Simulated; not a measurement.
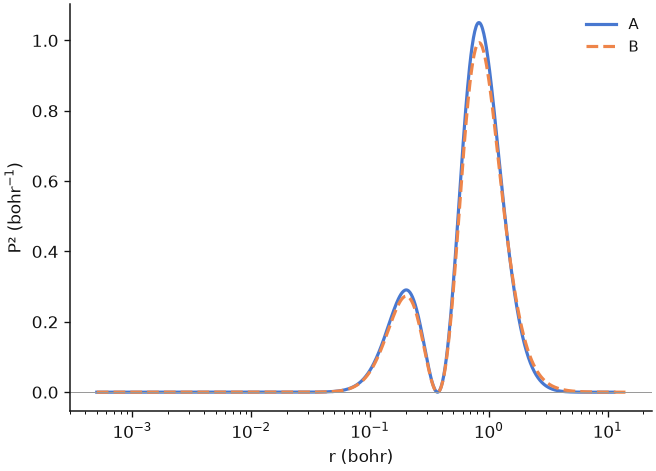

Two charge states of fermium were computed: Fm in [Rn] 5f13 7s1; Fm⁺ in [Rn] 5f12 7s1. The calculation used the in-house radial solver at this level: scalar-relativistic Kohn-Sham, PBE, spin-unpolarised, spherical densities, finite nucleus.

The plot shows P² of the 5f orbital in both runs (large components where relativistic).

Assign A and B.

Answer. A is Fm⁺ in [Rn] 5f12 7s1 (⟨r⟩ = 1.12 bohr, eigenvalue −11.8 eV); B is Fm in [Rn] 5f13 7s1 (⟨r⟩ = 1.21 bohr, eigenvalue −0.492 eV). Fewer electrons screen less, so the orbital shrinks.

Timing: of two timed runs behind this, the shorter took 0.19 s of wall time and the longer 0.59 s, on one thread (processor not recorded).
